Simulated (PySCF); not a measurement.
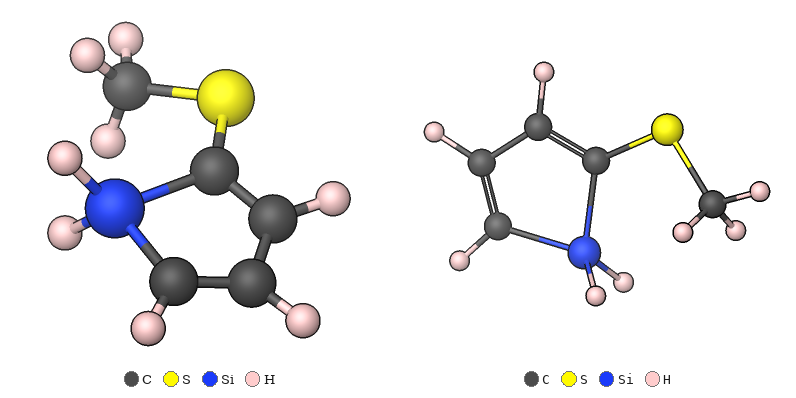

The same structure drawn twice, from different directions.

Geometry: a frame of a GFN2-xTB molecular-dynamics simulation, not a minimum.

**Count the atoms of each element.**

C₅H₈SSi, 15 atoms: 5 carbon, 8 hydrogen, 1 sulfur and 1 silicon.

**Describe its rings.**

Independent rings (smallest set): 1 of 5 members.

**How many bonds of each kind are drawn?**

6 C–H, 3 C–C, 2 C–S, 2 C–Si, 2 Si–H.

**Name functional groups in it.**

Among them: alkene, thioether, Si–H bond.

The PBE0/pcSseg-1 NMR shielding run behind this (15 atoms in its input) took 61 s of wall time on one thread (processor not recorded).
